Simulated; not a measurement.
## Mo/AlN/W: conductance against the thickness of the layer

Wanted: T(E), the conductance and its decay constant for Mo/AlN/W. The lower electrode is Mo bcc(001), the upper one W bcc(001); the barrier is AlN zinc blende(001) (Al and N faces). In the first transport cell, after relaxation, the nearest pair of electrode and barrier is Mo–Al at 2.82 Å, at a slant, at the lower face and W–N at 2.50 Å, at a slant, at the upper one. All share a net of side 3.15 Å, which strains the lower electrode by +0.0 %, the upper one by -0.6 % and the barrier by +1.2 %, against typed lattice constants near PBE's. The first steps treat the bulk electrodes alone.

Method: PBE DFT, plane waves, PAW files, in the first sound run; inputs show where later runs differ.

### Step 1. The starting structure

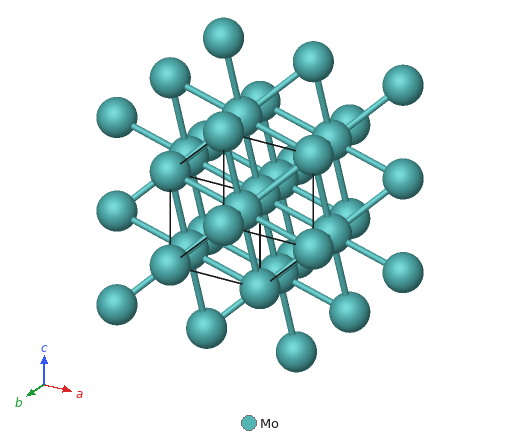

Start, viewed from a free direction; molybdenum teal. 2×2×2 cells are drawn. Some periodic images of atoms are drawn too.

### Step 2. The strained electrode, electrode Mo bcc(001)

The electrode is held to the junction's net and relaxed along the normal; its spacing is used for the ideal lead layers.

Input file input.yaml:

```yaml
crystal:
  lattice:
    - [3.15, 0.0, 0.0]
    - [0.0, 3.15, 0.0]
    - [0.0, 0.0, 3.15]
  atoms:
    - { symbol: Mo, position: [0.0, 0.0, 0.0] }
    - { symbol: Mo, position: [0.5, 0.5, 0.5] }
kpoints:
  mp_grid: { grid: [10, 10, 10] }
scf:
  occupations: { method: fermi_dirac, width: 0.1 }
  max_iter: 150
hamiltonian:
  xc: pbe
relax:
  f_tol: 0.01
  max_steps: 40
  cell: { fix: [a, b, angles] }
```

On the command line:

```bash
$ dft run input.yaml --threads 4 --pin off --max-ram 12288MiB --backend cpu --events-out ev --progress --plain --runs-dir out
```

Numbers of over 12 decimals in the logs are rounded to 6 here.

Output:

```text
Warning: crystal.symmetry: narrowed to the stabiliser of the fixed cell quantities (relax.cell.fix) — unitary ops 96 → 32. The narrowing is safe, since a smaller group never makes results wrong: the run goes on under it, on as many k-points as the starting group would need, or more. Excluded: 64 operations that would move a fixed cell quantity at a test strain (relax.cell.fix fixes a, b, alpha, beta, gamma). The cell can leave their symmetry as it relaxes.
Engine: dft, x86_64-unknown-linux-gnu
Pseudopotentials: kind: paw
Pseudopotential: Mo, paw, valence charge 14, recommended cutoff 420 eV (normal), Mo.paw
Functional definition: PBE
  parameter kappa = 0.804
  parameter beta = 0.066725
  exchange = pbe_x(kappa = kappa, mu = beta*pi^2/3)
  correlation = pbe_c(beta = beta)
Crystal: 2 atoms, lattice volume = 31.256 Å³
Basis set: ecut = 420 eV, 619 PW (Γ), exchange–correlation on 48×48×48 points (8 copies of the dense FFT grid, shifted against one another)
Bands: 18, of which v1, the nominal top of the filled ones, is band 14 counted from 1 (13 counted from 0)
Symmetry: 32 space group operations
k-points: 126 of 1000
Non-local potential: Mo, projectors of the file, l = 0: 3, l = 1: 2, l = 2: 2, l = 3: 1
PAW form: soft (Blöchl's): semilocal exchange-correlation on the pseudo side does not see the compensation charge
PAW one-centre angular grid: Mo, 590 points (default); XC on 64 Gauss nodes
Initial density: superposition of atomic densities (neutral atoms: chi_scale 0, normalization atom), corrected by the library's trained network
Initial wavefunctions: pseudopotential atomic-orbital guess
Functional: x = pbe(κ = 0.804, μ = 0.219515), c = pbe(β = 0.066725)
SCF iter   1: F=—  HF=-9912.065035 eV  |F-HF|=—  |Δ(HF+E_count)|=         —  Δρ=2.60e-3  dr2=9.10e-4  ethr=1.77e-3  ⟨swp⟩=5.2  Hψ=10044  notcnv=0
preconditioner: auto → none  [metal: Δε(μ)=0.076 eV  Ē_g=4.627 eV  σ=0.100 eV  W_gap=0.19  n_scr=6 (ndim 8)  ℏωp=23.0 eV  f_vac=0.000  D(μ)=1.24/eV (n_scr^D=6)  sad-step TF]
SCF iter   2: F=—  HF=-9912.065051 eV  |F-HF|=—  |Δ(HF+E_count)|=   1.64e-5  Δρ=1.57e-3  dr2=3.43e-4  ethr=3.25e-6  ⟨swp⟩=2.1  Hψ=4263  notcnv=0
SCF iter   3: F=—  HF=-9912.065083 eV  |F-HF|=—  |Δ(HF+E_count)|=   3.20e-5  Δρ=3.74e-4  dr2=3.28e-5  ethr=1.22e-6  ⟨swp⟩=1.6  Hψ=3004  notcnv=0
SCF iter   4: F=—  HF=-9912.065074 eV  |F-HF|=—  |Δ(HF+E_count)|=   9.20e-6  Δρ=1.47e-4  dr2=2.47e-6  ethr=1.17e-7  ⟨swp⟩=2.7  Hψ=3971  notcnv=0
SCF iter   5: F=—  HF=-9912.065075 eV  |F-HF|=—  |Δ(HF+E_count)|=   8.93e-7  Δρ=4.46e-5  dr2=3.93e-7  ethr=8.83e-9  ⟨swp⟩=2.0  Hψ=4054  notcnv=0
SCF iter   6: F=-9912.065075 eV  HF=-9912.065075 eV  |F-HF|=3.40e-8  |Δ(HF+E_count)|=   1.54e-7  Δρ=1.50e-5  dr2=3.95e-8  ethr=3.57e-10  ⟨swp⟩=4.0  Hψ=7839  notcnv=0
SCF 1 converged in 6 iterations: F = -9912.065075 eV  dr2 = 3.95e-8
  greatest PAW one-centre occupation: 0.998 electrons in one spin orbital (limit 2), on the Mo atom at site 1 (counted from 0), in its partial waves of l = 0
relax step   1: F+E_penalty+E_count = -9912.06507451 eV  Δ(F+E_penalty+E_count) = +0.000e0 eV  max|allowed force component| = 8.579e-30 eV/Å  Δτ_max = 0.0000 Å  P = +2.545 GPa  Ω = 31.256 Å³  fix = [a, b, alpha, beta, gamma]  reactions: a +2.545, b +2.545 GPa  (6 SCF iters, dr2 threshold 1.00e-7 eV, accepted)
Crystal: 2 atoms, lattice volume = 31.818 Å³
Initial density: handed on by an earlier stage of this run
Initial wavefunctions: those handed on with the density
iter 1 solved again at ethr=1.55e-6 eV; its pass at ethr=3.10e-3 eV (dr2=4.35e-4 eV) is discarded
SCF iter   1: F=—  HF=-9912.059291 eV  |F-HF|=—  |Δ(HF+E_count)|=         —  Δρ=2.13e-3  dr2=4.44e-4  ethr=1.55e-6  ⟨swp⟩=2.0  Hψ=14482  notcnv=0
preconditioner: auto → none  [metal: Δε(μ)=0.005 eV  Ē_g=4.528 eV  σ=0.100 eV  W_gap=0.01  n_scr=6 (ndim 8)  ℏωp=22.8 eV  f_vac=0.000  D(μ)=1.26/eV (n_scr^D=6)]
SCF iter   2: F=—  HF=-9912.059378 eV  |F-HF|=—  |Δ(HF+E_count)|=   8.72e-5  Δρ=1.07e-3  dr2=1.10e-4  ethr=1.55e-6  ⟨swp⟩=1.0  Hψ=2268  notcnv=0
SCF iter   3: F=—  HF=-9912.059417 eV  |F-HF|=—  |Δ(HF+E_count)|=   3.93e-5  Δρ=4.87e-5  dr2=5.77e-7  ethr=3.93e-7  ⟨swp⟩=1.0  Hψ=2268  notcnv=0
iter 4 did not close the SCF: its close was put off for the readings that it lacked (scf_convergence_deferred on its scf_iter line)
SCF iter   4: F=-9912.059417 eV  HF=-9912.059417 eV  |F-HF|=4.46e-9  |Δ(HF+E_count)|=   8.48e-8  Δρ=1.44e-5  dr2=1.52e-8  ethr=2.06e-9  ⟨swp⟩=2.0  Hψ=3969  notcnv=0
iter 5 did not close the SCF: its close was put off for the readings that it lacked (scf_convergence_deferred on its scf_iter line)
SCF iter   5: F=-9912.059417 eV  HF=-9912.059417 eV  |F-HF|=1.78e-10  |Δ(HF+E_count)|=   5.40e-9  Δρ=2.20e-6  dr2=4.52e-10  ethr=5.43e-11  ⟨swp⟩=2.2  Hψ=3081  notcnv=0
SCF iter   6: F=-9912.059417 eV  HF=-9912.059417 eV  |F-HF|=3.64e-12  |Δ(HF+E_count)|=  2.38e-10  Δρ=2.65e-7  dr2=8.57e-12  ethr=1.61e-12  ⟨swp⟩=1.0  Hψ=7022  notcnv=0
SCF 2 converged in 6 iterations: F = -9912.059417 eV  dr2 = 8.57e-12
relax step   2: F+E_penalty+E_count = -9912.05941712 eV  Δ(F+E_penalty+E_count) = +5.657e-3 eV  max|allowed force component| = 1.321e-29 eV/Å  Δτ_max = 0.0000 Å  P = -2.024 GPa  Ω = 31.818 Å³  energy of the carried Pulay correction = -1.674e-4 eV  fix = [a, b, alpha, beta, gamma]  (6 SCF iters, dr2 threshold 2.00e-7 eV, rejected (line search))
Crystal: 2 atoms, lattice volume = 31.433 Å³
iter 1 solved again at ethr=7.77e-7 eV; its pass at ethr=3.10e-3 eV (dr2=2.18e-4 eV) is discarded
SCF iter   1: F=—  HF=-9912.066306 eV  |F-HF|=—  |Δ(HF+E_count)|=         —  Δρ=1.46e-3  dr2=2.03e-4  ethr=7.77e-7  ⟨swp⟩=2.4  Hψ=14352  notcnv=0
preconditioner: auto → none  [metal: Δε(μ)=0.026 eV  Ē_g=4.595 eV  σ=0.100 eV  W_gap=0.06  n_scr=6 (ndim 8)  ℏωp=22.9 eV  f_vac=0.000  D(μ)=1.25/eV (n_scr^D=6)]
SCF iter   2: F=—  HF=-9912.066346 eV  |F-HF|=—  |Δ(HF+E_count)|=   3.91e-5  Δρ=7.28e-4  dr2=5.03e-5  ethr=7.24e-7  ⟨swp⟩=1.0  Hψ=2268  notcnv=0
SCF iter   3: F=—  HF=-9912.066366 eV  |F-HF|=—  |Δ(HF+E_count)|=   2.09e-5  Δρ=3.21e-5  dr2=2.43e-7  ethr=1.80e-7  ⟨swp⟩=1.0  Hψ=2268  notcnv=0
SCF iter   4: F=—  HF=-9912.066367 eV  |F-HF|=—  |Δ(HF+E_count)|=   9.53e-7  Δρ=1.05e-5  dr2=7.66e-9  ethr=8.68e-10  ⟨swp⟩=2.0  Hψ=3968  notcnv=0
SCF iter   5: F=—  HF=-9912.066367 eV  |F-HF|=—  |Δ(HF+E_count)|=   2.68e-9  Δρ=1.24e-6  dr2=1.82e-10  ethr=2.74e-11  ⟨swp⟩=2.4  Hψ=3557  notcnv=0
SCF iter   6: F=-9912.066367 eV  HF=-9912.066367 eV  |F-HF|=7.28e-12  |Δ(HF+E_count)|=  5.64e-11  Δρ=1.88e-7  dr2=4.16e-12  ethr=1.00e-12  ⟨swp⟩=5.0  Hψ=9748  notcnv=0
SCF 3 converged in 6 iterations: F = -9912.066367 eV  dr2 = 4.16e-12
relax step   3: F+E_penalty+E_count = -9912.06636741 eV  Δ(F+E_penalty+E_count) = -1.293e-3 eV  max|allowed force component| = 1.814e-29 eV/Å  Δτ_max = 0.0000 Å  P = +1.049 GPa  Ω = 31.433 Å³  energy of the carried Pulay correction = -5.318e-5 eV  fix = [a, b, alpha, beta, gamma]  reactions: a +1.623, b +1.623 GPa  (6 SCF iters, accepted)
[...]
relax step   4: F+E_penalty+E_count = -9912.06637161 eV  Δ(F+E_penalty+E_count) = -4.197e-6 eV  max|allowed force component| = 1.908e-29 eV/Å  Δτ_max = 0.0000 Å  P = +1.105 GPa  Ω = 31.427 Å³  energy of the carried Pulay correction = -5.116e-5 eV  fix = [a, b, alpha, beta, gamma]  reactions: a +1.658, b +1.658 GPa  (6 SCF iters, dr2 threshold 2.55e-8 eV, accepted)
Initial wavefunctions: pseudopotential atomic-orbital guess (no wavefunctions were taken with the density)
iter 1 solved again at ethr=4.34e-8 eV; its pass at ethr=3.10e-3 eV (dr2=1.22e-5 eV) is discarded
SCF iter   1: F=—  HF=-9912.066420 eV  |F-HF|=—  |Δ(HF+E_count)|=         —  Δρ=1.68e-5  dr2=1.27e-8  ethr=4.34e-8  ⟨swp⟩=3.1  Hψ=16387  notcnv=0
SCF iter   2: F=—  HF=-9912.066425 eV  |F-HF|=—  |Δ(HF+E_count)|=   5.20e-6  Δρ=7.68e-6  dr2=2.29e-9  ethr=4.54e-11  ⟨swp⟩=2.1  Hψ=3997  notcnv=0
SCF iter   3: F=—  HF=-9912.066425 eV  |F-HF|=—  |Δ(HF+E_count)|=   2.18e-9  Δρ=1.08e-6  dr2=8.80e-11  ethr=8.17e-12  ⟨swp⟩=2.6  Hψ=3825  notcnv=0
iter 4 did not close the SCF: its close was put off for the readings that it lacked (scf_convergence_deferred on its scf_iter line)
SCF iter   4: F=-9912.066425 eV  HF=-9912.066425 eV  |F-HF|=3.64e-12  |Δ(HF+E_count)|=  4.91e-11  Δρ=2.15e-7  dr2=2.86e-12  ethr=1.00e-12  ⟨swp⟩=2.0  Hψ=3983  notcnv=0
iter 5 did not close the SCF: its close was put off for the readings that it lacked (scf_convergence_deferred on its scf_iter line)
SCF iter   5: F=-9912.066425 eV  HF=-9912.066425 eV  |F-HF|=0.00e0  |Δ(HF+E_count)|=  3.64e-12  Δρ=3.08e-8  dr2=9.41e-14  ethr=1.00e-12  ⟨swp⟩=1.0  Hψ=2268  notcnv=0
iter 6 did not close the SCF: its close was put off for the readings that it lacked (scf_convergence_deferred on its scf_iter line)
SCF iter   6: F=-9912.066425 eV  HF=-9912.066425 eV  |F-HF|=1.82e-12  |Δ(HF+E_count)|=  1.82e-12  Δρ=2.76e-9  dr2=7.61e-16  ethr=1.00e-12  ⟨swp⟩=1.0  Hψ=2268  notcnv=0
iter 7 did not close the SCF: its close was put off for the readings that it lacked (scf_convergence_deferred on its scf_iter line)
SCF iter   7: F=-9912.066425 eV  HF=-9912.066425 eV  |F-HF|=0.00e0  |Δ(HF+E_count)|=  1.82e-12  Δρ=5.50e-10  dr2=3.70e-17  ethr=1.00e-12  ⟨swp⟩=1.0  Hψ=2268  notcnv=0
SCF iter   8: F=-9912.066425 eV  HF=-9912.066425 eV  |F-HF|=1.82e-12  |Δ(HF+E_count)|=    0.00e0  Δρ=1.60e-10  dr2=2.60e-18  ethr=1.00e-12  ⟨swp⟩=1.0  Hψ=5041  notcnv=0
SCF 5 converged in 8 iterations: F = -9912.066425 eV  dr2 = 2.60e-18
relax step   5: F+E_penalty+E_count = -9912.06642542 eV  Δ(F+E_penalty+E_count) = -5.381e-5 eV  max|allowed force component| = 3.303e-30 eV/Å  Δτ_max = 0.0000 Å  P = +1.104 GPa  Ω = 31.427 Å³  fix = [a, b, alpha, beta, gamma]  reactions: a +1.657, b +1.657 GPa  stress off target by 2.79e-3 GPa on what of the cell is left free  SCF on the basis re-selected at this cell (its energy is not comparable with the rows above)  (8 SCF iters)
basis re-selected at this cell: Δ(F+E_penalty+E_count) = -5.381e-5 eV, ΔP = -0.001 GPa vs the last step (what re-selecting the basis moved, of the pressure what is left beyond the Pulay correction that the steps carried, after the strain that the cell walked since its last selection, with what the two solves' SCF thresholds leave and, on support functions, any second-order correction that the steps lacked; it is no m [...]
SCF converged after 8 iterations
Free energy (F): -9912.066425 eV
Harris-Foulkes:  -9912.066425 eV  (|F-HF|=1.82e-12)
Internal energy: -9912.024885 eV  (E = F + TS)
E sigma→0 (E₀):  -9912.045655 eV
Entropy (-TS):   -0.041541 eV (-20.770 meV/atom)
Fermi energy:    21.009118 eV
--- Per-component energies (eV) ---
  E_band       = -112.959527
  E_kinetic    = 881.733763
  E_local      = -1575.422799  (includes V_loc(G=0)·N_el)
  E_nonlocal   = 285.225483
  E_hartree    = 520.736810
  E_xc         = -367.123459
  E_vxc        = -458.216004  (∫ρ·V_xc dr)
  E_paw        = -6402.421859  (= ΣΔE_a)
  E_vpaw       = -287.753675  (= ΣTr[D̂ρ^β])
  E_aug_tail   = 0.000083  (compensation charges beyond the density's cutoff)
  E_ewald      = -3254.752908
  E_smearing   = -0.041541  (= −TS)
  E_closure    = 0.000000  (closes the sum)
  Σ components = -9912.066425   (vs F -9912.066425, Δ=0.00e0)
--- Forces (eV/Å), atoms counted from 1 ---
  atom   1  Mo     0.00000000     0.00000000     0.00000000
  atom   2  Mo    -0.00000000    -0.00000000    -0.00000000
  max |Σ_I F_I| component: 3.45e-30 eV/Å
--- Stress (GPa, compression-positive) ---
        1.656934       0.000000       0.000000
        0.000000       1.656934       0.000000
        0.000000       0.000000      -0.002792
  P = ⅓ Tr σ = 1.1037 GPa (11.037 kbar)
--- Band table (eV; the first three rows and the last of 126) ---
  k-point 0: bands = [... 10 lower, 15.5922, 19.6078, 19.6078, 19.6697, 22.5917, 22.6714, 24.9173, 24.9364]
  k-point 1: bands = [... 10 lower, 15.7657, 19.5979, 19.5979, 19.7655, 22.3027, 22.7679, 24.3479, 24.3479]
  k-point 2: bands = [... 10 lower, 16.2718, 19.5989, 19.5989, 20.0495, 21.5366, 23.0369, 23.1951, 23.1951]
  k-point 125: bands = [... 10 lower, 18.3803, 18.3803, 18.3803, 18.3803, 23.3840, 23.3840, 23.4277, 23.4277]
--- Relaxed structure (4 steps of the walk, 3 accepted, 1 SCFs on fresh bases) ---
  F+E_penalty+E_count = -9912.06642542 eV   max|allowed force component| = 3.303e-30 eV/Å   (the final SCF, on the basis selected at the relaxed cell)
  cell:  # Å, volume = 31.4267 Å³
    - [3.15, 0, 0.0]
    - [0, 3.15, 0.0]
    - [0.0, 0.0, 3.167215]
  atoms:
    - { symbol: Mo, position: [0.0, 0.0, 0.0] }
    - { symbol: Mo, position: [0.5, 0.5, 0.5] }
```

Elapsed: 6.2 s, on 4 threads of Intel Xeon Platinum 8488C (Sapphire Rapids), shared host; peak memory 0.41 GiB.

The steps of the relaxation:

```tsv
step	energy less that of the first step (eV)	largest force component (eV/Å)	pressure (GPa)	volume (Å³)
1	0.0000	0.0000	2.54	31.26
2	0.0057	0.0000	-2.02	31.82
3	-0.0013	0.0000	1.05	31.43
4	-0.0013	0.0000	1.10	31.43
5*	-0.0014	0.0000	1.10	31.43
```

Relaxation steps marked * repeat the geometry before them on a plane-wave basis chosen anew for their cell, so energy and pressure can jump there. Relaxation step 2 was tried and not accepted.

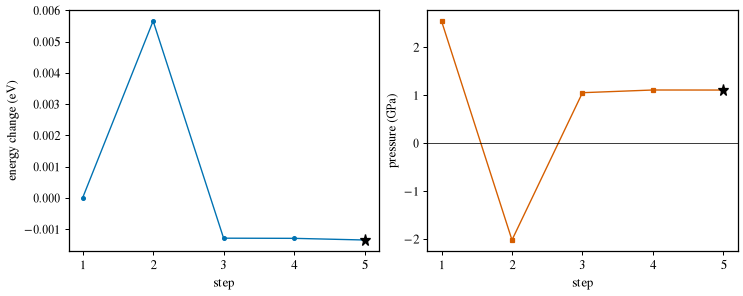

Energy and pressure along the relaxation. Stars mark steps on a basis chosen anew.

```tsv
cell as run	before	after	change
a (Å)	3.150	3.150	+0.0 %
b (Å)	3.150	3.150	+0.0 %
c (Å)	3.150	3.167	+0.5 %
volume (Å³/atom)	15.63	15.71	+0.5 %
```

Final coordinates:

```xyz
2
Lattice="3.1500 0.0000 0.0000 0.0000 3.1500 0.0000 0.0000 0.0000 3.1672" Properties=species:S:1:pos:R:3 pbc="T T T"
Mo    0.0000    0.0000    0.0000
Mo    1.5750    1.5750    1.5836
```

This step gave:

* free energy: -9912.0664 eV
* Fermi energy: 21.01 eV
* pressure: 1.104 GPa

The cell grew by 0.5 % in volume.

(Part 1 of 6 ends here.)

[Logs are printed without paths, hosts, clocks, repeated set-up lines and the standing remarks that a program may print on its own settings, such as how far it seeks lower states.]

[Hosts, paths, dates, database ids (printed as entryN), source tags and the programs' standing remarks are cut or masked in the printed files.]
